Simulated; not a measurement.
# The crystal structure of BaHfO₃

BaHfO₃ (space group Pm3̄m, No. 221); a = 4.158 Å. The picture shows the structure after relaxing cell and atoms with PBEsol.

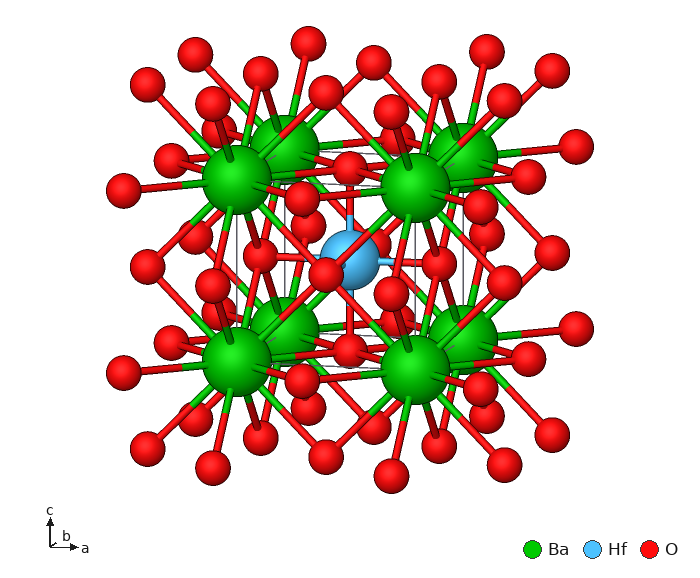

The frame is the conventional cell. Atoms beyond the cell are drawn where they complete the neighbours of those inside.

Each Ba has twelve O neighbours, 2.94 Å away, at the corners of a regular cuboctahedron. Each Hf has six O neighbours, 2.08 Å away, at the corners of a regular octahedron. The BaO₁₂ cuboctahedra share faces and corners with one another. The HfO₆ octahedra share corners with one another. Each O is bound to four Ba and two Hf. Taken together, the bonds run through the whole crystal in three dimensions.

The conventional cell holds 1 formula unit in 71.9 Å³, which makes a density of 8.41 g/cm³.

Measured cost: 1.6 s on 4 threads of Arm Neoverse V2, shared host (cell relaxation, PBEsol, BaHfO3, 5 atoms, k-mesh 7×7×7, cutoff 420 eV).
